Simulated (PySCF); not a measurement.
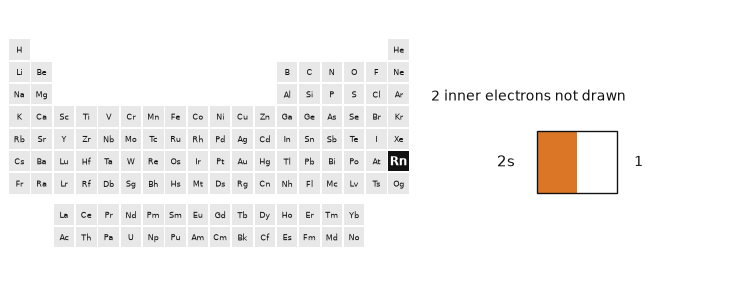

Fig. 1: Left, the place of radon in the periodic table; right, the outer shells of the nominal configuration: a box for each of the 2l + 1 orbitals, shaded by the share of the shell that is filled, with the electron count at the right.

## Atomic calculation, with input and output: Rn⁸³⁺

System: Rn⁸³⁺, configuration 1s2 2s1, multiplicity 2.
Method: unrestricted LDA, even-tempered 17s8p5d5f4g, non-relativistic, point nucleus (PySCF).

**Input**
```python
from pyscf import gto, scf, dft, mp, cc
mol = gto.M(atom="Rn 0 0 0", charge=83, spin=1, symmetry="D2h",
            basis=gto.etbs([(0, 17, 70, 2.2), (1, 8, 110, 2.4), (2, 5, 320, 2.4), (3, 5, 480, 2.4), (4, 4, 710, 2.4)]))
mf = dft.UKS(mol, xc="LDA,VWN")
mf.irrep_nelec = {'Ag': (2, 1)}
mf.kernel()
```

The script is an equivalent of what the driver set up; the driver started from orbitals of its own, so the log can be shorter than this script's would be, and it computed the properties (radii, ⟨L²⟩, response) afterwards. It held the occupations shell by shell, which the script's counts by irreducible representation don't always enforce.

Hardware: 1 CPU thread, shared host.

**Output (extracts)**
```
damping factor = 0
level_shift factor = 0
DIIS = <class 'pyscf.scf.diis.CDIIS'>
diis_start_cycle = 1
diis_space = 10
diis_damp = 0
SCF conv_tol = 1e-09
SCF conv_tol_grad = None
number electrons alpha = 2  beta = 1
XC functionals = LDA,VWN
    P. A. M. Dirac.,  Math. Proc. Cambridge Philos. Soc. 26, 376 (1930)
    F. Bloch.,  Z. Phys. 57, 545 (1929)
    S. H. Vosko, L. Wilk, and M. Nusair.,  Can. J. Phys. 58, 1200 (1980)
cycle= 1 E= -8225.17638130367  delta_E= -0.00399  |g|= 0.0246  |ddm|= 0.00183
cycle= 2 E= -8225.17638141483  delta_E= -1.11e-07  |g|= 0.000159  |ddm|= 1.22e-05
cycle= 3 E= -8225.17638141484  delta_E= -9.09e-12  |g|= 2.48e-08  |ddm|= 7.4e-08
converged SCF energy = -8225.17638141484  <S^2> = 0.75000001  2S+1 = 2
```

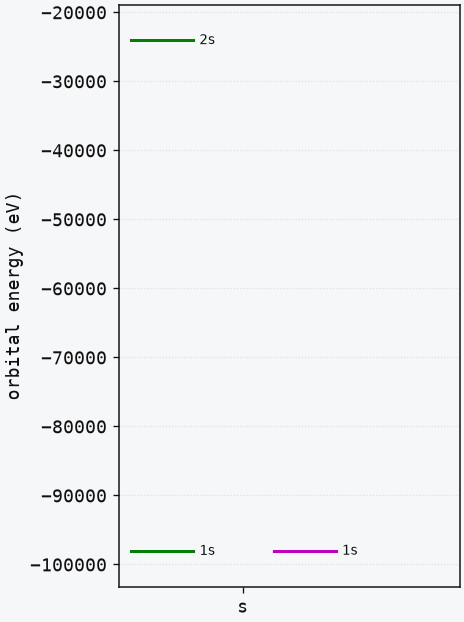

Fig. 2: Orbital energies of the mean field, from the top down to −98.09 keV, by angular momentum, α spin at the left of each column and β at the right; ×n counts the orbitals under one label. The highest filled orbital is 2s α at −24.09 keV, the lowest empty one s β at −23.96 keV.

**Key numbers**

- outcome: converged
- total energy: −8225.1764 hartree
- kinetic energy: 8224.8555 hartree
- ⟨S²⟩: 0.750
- SCF iterations: 3

**Notes**

Relativity is left out, which matters for an atom this heavy.
